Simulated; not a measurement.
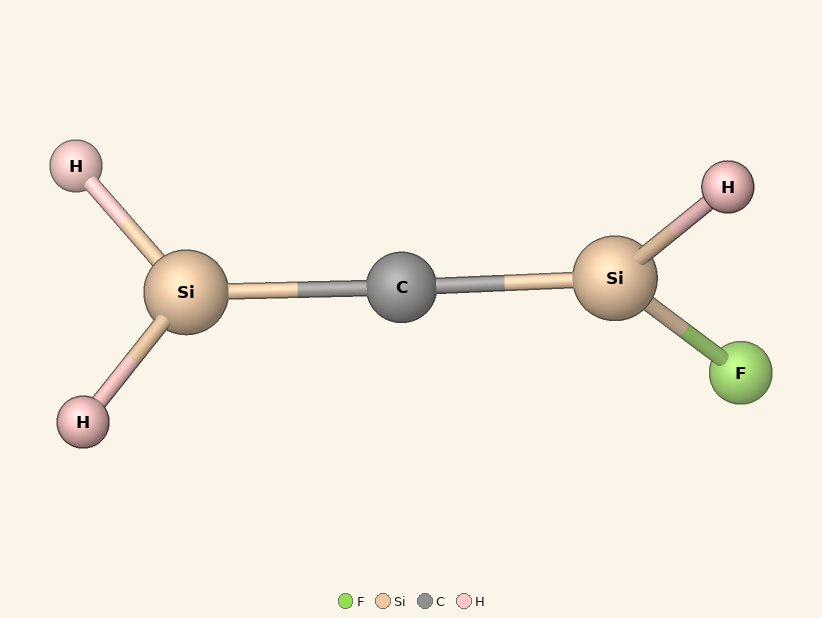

Distant atoms are faded towards the background colour. Computed geometry: PBE-D4/def2-SVP optimisation. No frequency run is at hand to confirm it as a minimum.

Which symmetry elements does this geometry have?

It has 1 mirror plane, so the point group is Cs. The group has 2 operations. The geometry is achiral, and symmetry allows a dipole moment.

The run behind this (7 atoms in its input) took 4.3 s on 2 threads of AMD EPYC 9R45. The host was shared, so the time is rough. The program was a development build.
